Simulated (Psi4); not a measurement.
**Run report: SiNH$_{3}$Cl, polarizability calculation**

The run: polarizability calculation of SiNH$_{3}$Cl, multiplicity 2. Method and program: PBE/def2-TZVP, UKS (Psi4 1.11).

The geometry comes from this level: PBE0-D4/def2-TZVP.

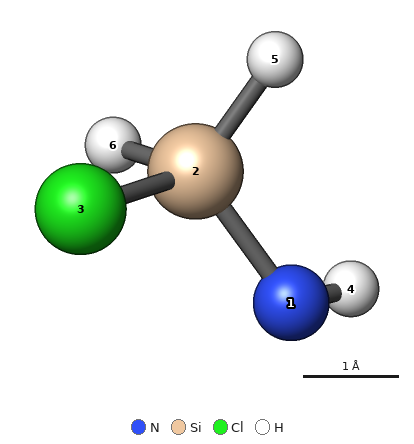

The structure as given in the input (ball-and-stick view, seen at a tilt; atoms are numbered from 1 in the order of the input). Bond lengths as drawn: Cl–Si 2.04 Å, H–N 1.02 Å, H–Si 1.48 Å and N–Si 1.74 Å.

Input file (calc.inp)
```
memory 1600 MB

molecule {
  0 2
  N     -1.120700    -0.619300    -0.515800
  Si     0.327700     0.083100     0.143100
  Cl     1.532200    -1.405400     0.854900
  H     -1.761400     0.086800    -0.887700
  H      1.072900     0.808700    -0.916500
  H     -0.008600     0.982100     1.275900
  symmetry c1
}

set {
  basis                def2-TZVP
  reference            uks
  puream               true
  scf_type             pk
  dft_radial_points    15
  dft_spherical_points 26
  maxiter              150
}

result, w = properties("pbe", properties=['dipole_polarizabilities'], return_wfn=True)
```

Launch command:
```bash
psi4 -i calc.inp -o calc.out -n 1
```

Log
```
Psi4 1.11 release

   => Loading Basis Set <=

    Name: DEF2-TZVP
    Role: ORBITAL
    Keyword: BASIS

         ---------------------------------------------------------
                                   SCF
                              UKS Reference
                        1 Threads,   1525 MiB Core
         ---------------------------------------------------------

  ==> Geometry <==

    Molecular point group: c1
    Full point group: C1

    Geometry (in Angstrom), charge = 0, multiplicity = 2:

       Center              X                  Y                   Z               Mass
    ------------   -----------------  -----------------  -----------------  -----------------
         N           -1.700294417382     0.050933761379    -0.842702459374    14.003074004430
         SI          -0.251894417382     0.753333761379    -0.183802459374    27.976926534650
         CL           0.952605582618    -0.735166238621     0.527997540626    34.968852682000
         H           -2.340994417382     0.757033761379    -1.214602459374     1.007825032230
         H            0.493305582618     1.478933761379    -1.243402459374     1.007825032230
         H           -0.588194417382     1.652333761379     0.948997540626     1.007825032230

  Running in c1 symmetry.

  Rotational constants: A =      0.67067  B =      0.13712  C =      0.11870 [cm^-1]
  Rotational constants: A =  20106.32232  B =   4110.89316  C =   3558.54230 [MHz]
  Nuclear repulsion =  140.520318011058436

  Charge       = 0
  Multiplicity = 2
  Electrons    = 41
  Nalpha       = 21
  Nbeta        = 20

  ==> Algorithm <==

  SCF Algorithm Type is PK.
  DIIS enabled.
  MOM disabled.
  Fractional occupation disabled.
  Guess Type is SAD.
  Energy threshold   = 1.00e-06
  Density threshold  = 1.00e-06
  Integral threshold = 1.00e-12

  ==> Primary Basis <==

  Basis Set: DEF2-TZVP
    Blend: DEF2-TZVP
    Number of shells: 49
    Number of basis functions: 123
    Number of Cartesian functions: 138
    Spherical Harmonics?: true
    Max angular momentum: 3

  ==> DFT Potential <==

   => LibXC <=

    Version 7.1.2

   => Composite Functional: PBE <=

    PBE GGA Exchange-Correlation Functional

    Deriv               =              1
    GGA                 =           TRUE
    Meta                =          FALSE

    Exchange Hybrid     =          FALSE
    MP2 Hybrid          =          FALSE

   => Exchange Functionals <=

    1.0000     XC_GGA_X_PBE

   => Correlation Functionals <=

    1.0000     XC_GGA_C_PBE

   => LibXC Density Thresholds  <==

    XC_GGA_C_PBE:  1.00E-12
    XC_GGA_X_PBE:  1.00E-15

   => Molecular Quadrature <=

    Radial Scheme          =       TREUTLER
    Pruning Scheme         =           NONE
    Nuclear Scheme         =       TREUTLER

    Blocking Scheme        =         OCTREE
    BS radius alpha        =              1
    Pruning alpha          =              1
    Radial Points          =             15
    Spherical Points       =             26
    Total Points           =           2313
    Total Blocks           =             33
    Max Points             =            170
    Max Functions          =            121
    Weights Tolerance      =       1.00E-15

  ==> Integral Setup <==

  Using in-core PK algorithm.
   Calculation information:
      Number of atoms:                   6
      Number of AO shells:              49
      Number of primitives:             92
      Number of atomic orbitals:       138
      Number of basis functions:       123

      Integral cutoff                 1.00e-12
      Number of threads:                 1

  Performing in-core PK
  Using 58163502 doubles for integral storage.
  We computed 660618 shell quartets total.
  Whereas there are 750925 unique shell quartets.

  ==> DiskJK: Disk-Based J/K Matrices <==

    J tasked:                  Yes
    K tasked:                   No
    wK tasked:                  No
    Memory [MiB]:             1136
    Schwarz Cutoff:          1E-12

  Cached 100.0% of DFT collocation blocks in 0.007 [GiB].

  Minimum eigenvalue in the overlap matrix is 2.3545503439E-03.
  Reciprocal condition number of the overlap matrix is 4.2755022178E-04.
    Using symmetric orthogonalization.

  ==> Pre-Iterations <==

  SCF Guess: Superposition of Atomic Densities via on-the-fly atomic UHF (no occupation information).

   -------------------------
    Irrep   Nso     Nmo
   -------------------------
     A        123     123
   -------------------------
    Total     123     123
   -------------------------

  ==> Iterations <==

                        Total Energy        Delta E     RMS |[F,P]|

   @UKS iter SAD:  -805.45305646735892   -8.05453e+02   0.00000e+00
   @UKS iter   1:  -805.00916912651508    4.43887e-01   9.56547e-03 DIIS/ADIIS
   @UKS iter   2:  -798.27871738734314    6.73045e+00   2.02943e-02 DIIS/ADIIS
   @UKS iter   3:  -805.74713555145911   -7.46842e+00   3.39298e-03 DIIS/ADIIS
   @UKS iter   4:  -805.80434821731649   -5.72127e-02   1.73227e-03 DIIS/ADIIS
   @UKS iter   5:  -805.83014669474608   -2.57985e-02   6.54138e-04 DIIS/ADIIS
   @UKS iter   6:  -805.83314962945587   -3.00293e-03   4.55679e-04 DIIS/ADIIS
   @UKS iter   7:  -805.83457171540817   -1.42209e-03   1.28733e-04 DIIS/ADIIS
   @UKS iter   8:  -805.83470551092364   -1.33796e-04   2.13808e-05 DIIS
   @UKS iter   9:  -805.83470989549414   -4.38457e-06   7.26593e-06 DIIS
   @UKS iter  10:  -805.83471032705575   -4.31562e-07   2.77725e-06 DIIS
   @UKS iter  11:  -805.83471039022311   -6.31674e-08   5.25881e-07 DIIS
  Energy and wave function converged.

  ==> Post-Iterations <==

   Electrons on quadrature grid:
      Nalpha   =   21.0216442736 ; deviation = 2.164e-02
      Nbeta    =   20.0281797744 ; deviation = 2.818e-02
      Ntotal   =   41.0498240480 ; deviation = 4.982e-02

   @Spin Contamination Metric:   3.191067427E-03
   @S^2 Expected:                7.500000000E-01
   @S^2 Observed:                7.531910674E-01
   @S   Expected:                5.000000000E-01
   @S   Observed:                5.000000000E-01

    Orbital Energies [Eh]
    ---------------------

    Alpha Occupied:

       1A   -100.642539     2A    -65.433117     3A    -14.017706
       4A     -9.175818     5A     -7.005048     6A     -6.999767
       7A     -6.998280     8A     -5.085140     9A     -3.500896
      10A     -3.499382    11A     -3.497964    12A     -0.781874
      13A     -0.751138    14A     -0.496443    15A     -0.406368
      16A     -0.364598    17A     -0.360063    18A     -0.298799
      19A     -0.290170    20A     -0.273478    21A     -0.270061

    Alpha Virtual:

      22A     -0.023508    23A     -0.011522    24A      0.022328
      25A      0.043308    26A      0.053193    27A      0.125471
      28A      0.129608    29A      0.143684    30A      0.166282
      31A      0.174735    32A      0.202799    33A      0.241297
      34A      0.248823    35A      0.283964    36A      0.315139
      37A      0.326625    38A      0.337673    39A      0.345122
      40A      0.349453    41A      0.407929    42A      0.419656
      43A      0.429928    44A      0.467108    45A      0.492706
      46A      0.531225    47A      0.539234    48A      0.554124
      49A      0.580006    50A      0.614754    51A      0.813904
      52A      0.864703    53A      0.872066    54A      0.902648
      55A      0.923707    56A      0.925962    57A      0.956710
      58A      1.027532    59A      1.034909    60A      1.035967
      61A      1.059571    62A      1.098598    63A      1.162100
      64A      1.177758    65A      1.309765    66A      1.334537
      67A      1.406471    68A      1.451602    69A      1.475984
      70A      1.493983    71A      1.530222    72A      1.660064
      73A      1.667887    74A      1.710954    75A      1.743028
      76A      1.777377    77A      1.803432    78A      1.805301
      79A      1.892230    80A      1.900927    81A      1.923230
      82A      1.947327    83A      1.964645    84A      1.989686
      85A      2.031096    86A      2.063253    87A      2.078979
      88A      2.107772    89A      2.130930    90A      2.158891
      91A      2.172854    92A      2.218648    93A      2.279925
      94A      2.283521    95A      2.404788    96A      2.458475
      97A      2.458698    98A      2.477679    99A      2.720370
     100A      2.741587   101A      2.834953   102A      3.048183
     103A      3.821393   104A      3.832847   105A      3.920516
     106A      3.926248   107A      4.055291   108A      4.254072
     109A      4.453483   110A      4.527287   111A      4.639013
     112A      4.772220   113A      4.885900   114A      5.341091
     115A      6.017649   116A      6.114557   117A      6.378291
     118A     10.488820   119A     10.490913   120A     10.567885
     121A     11.245372   122A     24.911084   123A     31.198498

    Beta Occupied:

       1A   -100.642576     2A    -65.433304     3A    -14.002024
       4A     -9.175862     5A     -7.005110     6A     -6.999818
       7A     -6.998335     8A     -5.085311     9A     -3.501081
      10A     -3.499679    11A     -3.498204    12A     -0.762244
      13A     -0.731099    14A     -0.491014    15A     -0.395101
      16A     -0.358328    17A     -0.353448    18A     -0.297377
      19A     -0.281976    20A     -0.256436

    Beta Virtual:

      21A     -0.189342    22A     -0.020792    23A     -0.008648
      24A      0.027055    25A      0.046459    26A      0.061606
      27A      0.126264    28A      0.136372    29A      0.146181
      30A      0.176137    31A      0.176832    32A      0.205527
      33A      0.248008    34A      0.253234    35A      0.287803
      36A      0.320546    37A      0.339976    38A      0.340024
      39A      0.346879    40A      0.352780    41A      0.412602
      42A      0.430506    43A      0.453758    44A      0.482020
      45A      0.496473    46A      0.533240    47A      0.542195
      48A      0.559110    49A      0.585199    50A      0.622032
      51A      0.827493    52A      0.865846    53A      0.884270
      54A      0.903844    55A      0.924426    56A      0.930951
      57A      0.961291    58A      1.037620    59A      1.042074
      60A      1.058455    61A      1.061673    62A      1.120337
      63A      1.162343    64A      1.181129    65A      1.312469
      66A      1.344542    67A      1.410117    68A      1.454712
      69A      1.501427    70A      1.528724    71A      1.534332
      72A      1.662820    73A      1.671508    74A      1.713276
      75A      1.744027    76A      1.780130    77A      1.808442
      78A      1.819904    79A      1.896236    80A      1.907087
      81A      1.926347    82A      1.971133    83A      1.973243
      84A      1.990451    85A      2.052483    86A      2.080370
      87A      2.082505    88A      2.133690    89A      2.137651
      90A      2.159547    91A      2.192958    92A      2.223422
      93A      2.288784    94A      2.298791    95A      2.413421
      96A      2.464048    97A      2.471931    98A      2.484494
      99A      2.736322   100A      2.749594   101A      2.837257
     102A      3.073757   103A      3.884481   104A      3.891376
     105A      3.953315   106A      3.997886   107A      4.128002
     108A      4.263888   109A      4.535827   110A      4.614312
     111A      4.719015   112A      4.785816   113A      4.910635
     114A      5.359066   115A      6.017957   116A      6.114129
     117A      6.379738   118A     10.488702   119A     10.490799
     120A     10.567851   121A     11.245471   122A     24.911011
     123A     31.216910

    Final Occupation by Irrep:
              A
    DOCC [    20 ]
    SOCC [     1 ]
    NA   [    21 ]
    NB   [    20 ]

  @UKS Final Energy:  -805.83471039022311

   => Energetics <=

    Nuclear Repulsion Energy =            140.5203180110584356
    One-Electron Energy =               -1392.5783714145882186
    Two-Electron Energy =                 502.9661522081007092
    DFT Exchange-Correlation Energy =     -56.7428091947940061
    Empirical Dispersion Energy =           0.0000000000000000
    VV10 Nonlocal Energy =                  0.0000000000000000
    Total Energy =                       -805.8347103902231083

  UHF NO Occupations:
  HONO-2 :   19  A 1.9997280
  HONO-1 :   20  A 1.9991895
  HONO-0 :   21  A 1.0000000
  LUNO+0 :   22  A 0.0008105
  LUNO+1 :   23  A 0.0002720
  LUNO+2 :   24  A 0.0002602
  LUNO+3 :   25  A 0.0002157

Computation Completed

Properties will be evaluated at   0.000000,   0.000000,   0.000000 [a0]

Properties computed using the PBE density matrix

 Multipole Moments:

 ------------------------------------------------------------------------------------
     Multipole            Electronic (a.u.)      Nuclear  (a.u.)        Total (a.u.)
 ------------------------------------------------------------------------------------

 L = 1.  Multiply by 2.5417464519 to convert [e a0] to [Debye]
 Dipole X            :          2.9260974           -3.1561660           -0.2300686
 Dipole Y            :         -3.4924912            4.3344350            0.8419438
 Dipole Z            :          1.7195048           -1.8995543           -0.1800495
 Magnitude           :                                                    0.8911895

 ------------------------------------------------------------------------------------

         ---------------------------------------------------------
                       CPSCF Linear Response Solver
         ---------------------------------------------------------

   ==> Requested Responses <==

    Dipole polarizabilities

   ==> Coupled-Perturbed UKS Solver <==

    Maxiter             =         100
    Convergence         =   1.000E-06
    Number of equations =           6
   -----------------------------------------------------
     Iter   Residual RMS      Max RMS  Remain  Time [s]
   -----------------------------------------------------
    Guess      3.056e+00    3.186e+00       3         1
        1      1.139e+00    1.272e+00       3         1
        2      4.005e-01    4.203e-01       3         2
        3      1.333e-01    1.520e-01       3         3
        4      3.879e-02    4.088e-02       3         4
        5      1.272e-02    1.307e-02       3         4
        6      4.017e-03    5.236e-03       3         5
        7      1.629e-03    2.205e-03       3         6
        8      5.323e-04    6.348e-04       3         6
        9      1.908e-04    2.407e-04       3         7
       10      6.628e-05    9.485e-05       3         8
       11      1.889e-05    2.618e-05       3         9
       12      5.494e-06    7.787e-06       3         9
       13      1.561e-06    1.888e-06       3        10
       14      3.473e-07    3.757e-07       0        11
   -----------------------------------------------------

    Solver has converged.

   ==> Response Properties <==

    => Dipole polarizabilities <=

              X          Y          Z
    ----- ---------- ---------- ----------
      X     49.37090   -2.54559    6.19005
      Y     -2.54559   47.16032   -2.04088
      Z      6.19005   -2.04088   40.44349

	total time  =         16 seconds =       0.27 minutes

    Psi4 run time: 0:00:16.35
```

Results in brief

| quantity | value |
| --- | --- |
| outcome | converged |
| total energy | −805.834710 hartree |
| basis functions | 123 |
| ⟨S²⟩ | 0.753 |
| dipole moment | 2.27 D |
| hardware | 1 thread of Intel Xeon @ 2.50GHz (Skylake/Cascade Lake), 16 GiB of memory available, shared host |
| wall time | 18 s |
| peak memory | 0.65 GiB |

Remarks

These settings are looser than, or depart from, a standard set-up, so the numbers are not reference values for this system.
